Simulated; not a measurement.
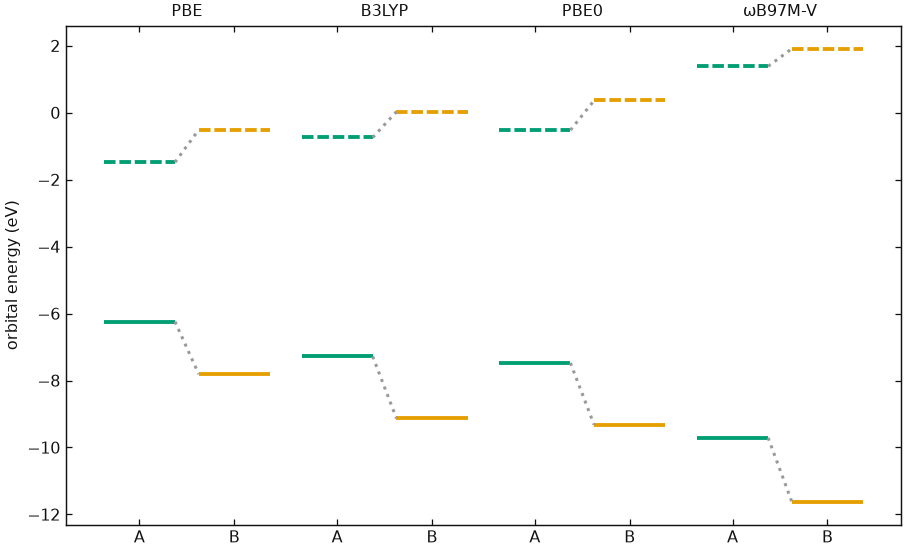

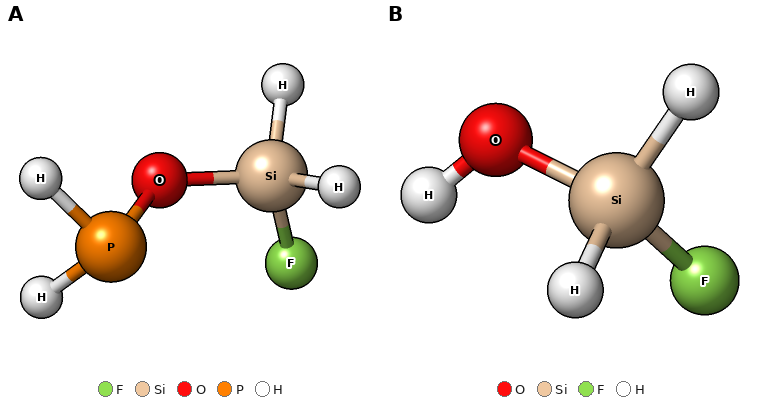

One change: A, SiPH₄OF (SMILES F[SiH2]OP), becomes B, SiH₃OF (SMILES O[SiH2]F). PH₂ on O is replaced by H. HOMO (solid) and LUMO (dashed) computed in def2-TZVPP at PBE0-D4/def2-TZVP geometries, both minima by their frequencies, gas phase. Empty levels above zero depend strongly on the basis.

Question: What does the change do to HOMO and LUMO?

Answer: PBE: the HOMO falls by 1.57 eV, the LUMO rises by 0.97 eV, and the separation goes from 4.76 to 7.30 eV. B3LYP: the HOMO falls by 1.85 eV, the LUMO rises by 0.77 eV, and the separation goes from 6.54 to 9.16 eV. PBE0: the HOMO falls by 1.85 eV, the LUMO rises by 0.89 eV, and the separation goes from 6.95 to 9.69 eV. ωB97M-V: the HOMO falls by 1.91 eV, the LUMO rises by 0.53 eV, and the separation goes from 11.10 to 13.54 eV.

Question: Do the functionals agree on the effect?

Answer: They agree on the direction for both levels; the HOMO shift lies between −1.91 and −1.57 eV and the LUMO shift between 0.53 and 0.97 eV, while the separations themselves differ by up to 6.3 eV between functionals.

Known limits of this run: one conformer of each flexible molecule.
